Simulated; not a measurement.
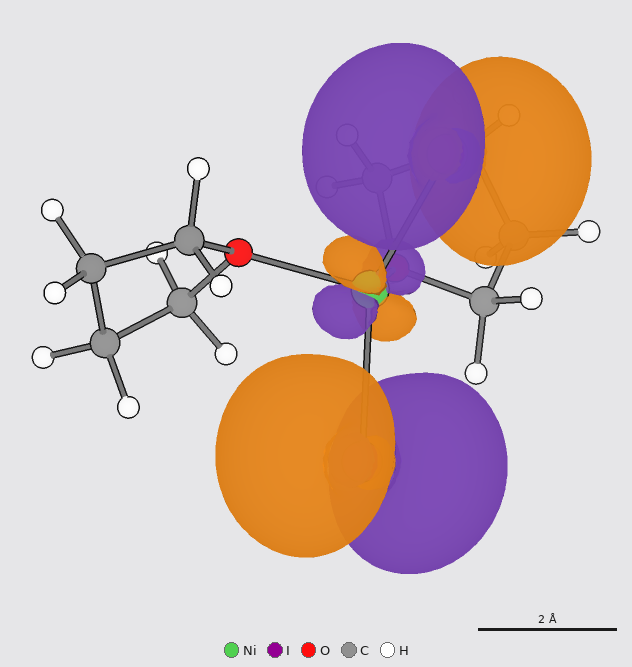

Figure 1: C₈H₁₆I₂NiO₂ (triplet). The HOMO−1 (β) at ±0.06 Å⁻³ᐟ² (orange and purple are the two phases), seen at a tilt.

Geometry: r2SCAN-D4/def2-SVP; core potentials replace the inner electrons of I.

These are results of an electronic-structure code, UKS PBE0-D4/def2-TZVP, not measurements.

The calculation's input:

```
crystal:
  periodic: [false, false, false]
  atoms:
    - {symbol: Ni, position_ang: [1.231324, -0.007147, 0.934178]}
    - {symbol: I, position_ang: [0.529517, 0.233455, 3.355343]}
    - {symbol: I, position_ang: [3.381140, -0.257251, -0.380046]}
    - {symbol: O, position_ang: [0.182093, 1.424650, 0.001311]}
    - {symbol: C, position_ang: [0.810850, 2.737745, 0.062120]}
    - {symbol: C, position_ang: [-0.348665, 3.720378, 0.094930]}
    - {symbol: C, position_ang: [-1.419999, 2.924737, 0.844648]}
    - {symbol: C, position_ang: [-1.245794, 1.537084, 0.257117]}
    - {symbol: H, position_ang: [1.477883, 2.827271, -0.807367]}
    - {symbol: H, position_ang: [1.413597, 2.781986, 0.986608]}
    - {symbol: H, position_ang: [-0.075968, 4.662228, 0.593525]}
    - {symbol: H, position_ang: [-0.685850, 3.959744, -0.927927]}
    - {symbol: H, position_ang: [-1.196822, 2.898950, 1.924292]}
    - {symbol: H, position_ang: [-2.438188, 3.317785, 0.705322]}
    - {symbol: H, position_ang: [-1.528004, 0.716441, 0.932406]}
    - {symbol: H, position_ang: [-1.767759, 1.423346, -0.709766]}
    - {symbol: O, position_ang: [0.040396, -1.422541, 0.159410]}
    - {symbol: C, position_ang: [0.245601, -2.739998, 0.746951]}
    - {symbol: C, position_ang: [-0.043420, -3.715927, -0.381948]}
    - {symbol: C, position_ang: [0.411251, -2.925019, -1.611100]}
    - {symbol: C, position_ang: [-0.086835, -1.529502, -1.286055]}
    - {symbol: H, position_ang: [-0.417896, -2.821555, 1.619845]}
    - {symbol: H, position_ang: [1.295699, -2.801119, 1.084041]}
    - {symbol: H, position_ang: [0.492915, -4.667472, -0.251914]}
    - {symbol: H, position_ang: [-1.122853, -3.936582, -0.439134]}
    - {symbol: H, position_ang: [1.511919, -2.917510, -1.679276]}
    - {symbol: H, position_ang: [0.003154, -3.309645, -2.557768]}
    - {symbol: H, position_ang: [0.505082, -0.717464, -1.732610]}
    - {symbol: H, position_ang: [-1.154361, -1.397068, -1.537116]}
basis:
  gaussian: {orbitals: def2-TZVP, fitting: {mean_field: def2-universal-jkfit}, initial_orbitals: start.molden}
magnetization: {spin_polarized: true, initial_magnetization: 2}
hamiltonian: {xc: pbe0, dispersion: d4}
scf: {omitted_lower_state_checks: [starts]}
output: {forces: true, orbitals: {seedname: orbitals}}
```

Launched as:

```sh
dft run in.yaml --threads 2 --pin off --events-out ev --progress --plain --max-ram 32768MiB --backend cuda --devices 0, --max-vram 18GiB
```

What is the character of this orbital?

Answer. It lies mainly on I2 (about 45 %) and I3 (about 45 %); largely a combination of lone pairs on I2 and I3. Its energy is −6.42 eV.

Time and hardware: the PBE0-D4/def2-TZVP single point behind this (29 atoms in its input) took 28 s (wall time) on one NVIDIA H100 GPU, with 2 threads of AMD EPYC 7R13. The host and GPU were shared, and the program was a development build.
